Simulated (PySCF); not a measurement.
# CaO (Calcium monoxide): M06-L/def2-TZVPP

Aim: the vertical singlet–triplet gap of CaO (Calcium monoxide) at M06-L/def2-TZVPP, from 2 runs. 

Program for the calculation: PySCF 2.14.0.

5 further runs of the same task are left out: 5 set aside as unsound or not needed. Runs told in other sessions of the task aren't counted.

### Step 1. Starting point

CaO has 2 atoms, charge 0, and is taken as a singlet. SMILES: `[O]=[Ca]`. The shape comes from GFN2-xTB, which is rough for such elements, and wasn't checked as a minimum.

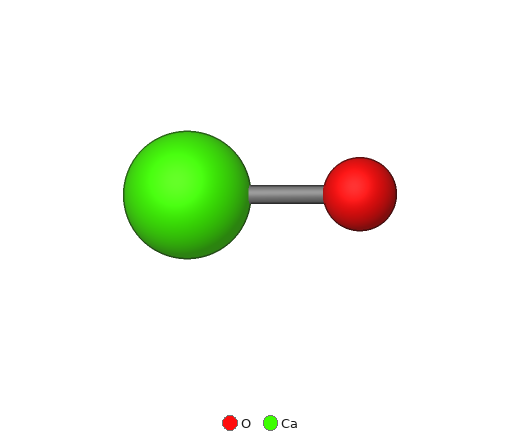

Viewed from a chosen angle; oxygen red, calcium green.

### Step 2. A single-point energy at M06-L/def2-TZVPP

The input, run.py:

```python
from pyscf import gto, dft

mol = gto.M(
    atom='O 0.000000 0.000000 0.000000; Ca 0.000000 0.000000 1.845680',
    charge=0,
    spin=0,
    verbose=3,
    max_memory=1860,
    basis='def2-tzvpp',
)

mf = dft.RKS(mol, xc='m06-l')
mf.conv_tol = 1e-10
mf.grids.level = 5
mf.kernel()
if not mf.converged:
    mf = mf.newton().run(mf.mo_coeff, mf.mo_occ)

e_final = mf.e_tot
print(f'total energy: {e_final:.8f} hartree')
```

Run with:

```console
$ OMP_NUM_THREADS=1 python run.py
```

Log:

```text
converged SCF energy = -752.786556950693
total energy: -752.78655695 hartree
```

Run time: 22 s. Hardware: 1 thread of Arm Neoverse V1, shared host; peak memory 0.33 GiB.

### Step 3. The triplet at the same level

The input, geometry.xyz:

```xyz
2
CaO
O      0.000000     0.000000     0.000000
Ca     0.000000     0.000000     1.845680
```

The input, job.py:

```python
from pyscf import gto, dft

molecule = gto.M(
    atom='geometry.xyz',
    max_memory=1860,
    verbose=3,
    spin=2,
    basis='def2-tzvpp',
)

mf = dft.UKS(molecule, xc='m06-l')
mf.conv_tol = 1e-10
mf.grids.level = 5
mf.kernel()
if not mf.converged:
    mf = mf.newton().run(mf.mo_coeff, mf.mo_occ)

energy = mf.e_tot
print('E = %.10f Eh' % energy)
```

Run with:

```console
$ OMP_NUM_THREADS=1 python job.py
```

Log:

```text
WARN: HOMO -0.131445215210327 >= LUMO -0.435523889518969

WARN: HOMO -0.103728126590852 >= LUMO -0.156571664511816

WARN: HOMO -0.122993427858091 >= LUMO -0.172060186538729

WARN: HOMO -0.121691075209846 >= LUMO -0.167730625236644

WARN: HOMO -0.121807042030554 >= LUMO -0.168718407625633

WARN: HOMO -0.122254395662438 >= LUMO -0.168664060135882

WARN: HOMO -0.122361588482711 >= LUMO -0.168396419905264

WARN: HOMO -0.122279987258672 >= LUMO -0.168432934233238

WARN: HOMO -0.122262451664085 >= LUMO -0.16840597827354

WARN: HOMO -0.122256637675044 >= LUMO -0.168399868602073

WARN: HOMO -0.122255757940174 >= LUMO -0.168396779491644

WARN: HOMO -0.122255346641779 >= LUMO -0.168396841637417

WARN: HOMO -0.122255409563941 >= LUMO -0.168396833688149

converged SCF energy = -752.725945507504  <S^2> = 2.0068044  2S+1 = 3.0045329
E = -752.7259455075 Eh
```

Wall time 25 s (1 thread of Arm Neoverse V1, shared host); peak memory 0.34 GiB.

### Step 4. Outcome

At M06-L/def2-TZVPP:

| quantity | value |
| --- | --- |
| singlet: total energy | -752.78656 Eh |
| singlet: dipole moment | 8.24 D |
| singlet: HOMO energy | -3.68 eV |
| singlet: LUMO energy | -1.89 eV |
| singlet: HOMO–LUMO gap | 1.78 eV |
| triplet: total energy | -752.72595 Eh |
| triplet: dipole moment | 1.76 D |
| triplet: HOMO energy (highest over α and β) | -3.33 eV |
| triplet: ⟨S²⟩ | 2.007 |
| vertical energy of the triplet above the singlet | 1.649 eV |

At this shape the triplet lies 1.65 eV (159 kJ/mol) above the singlet.
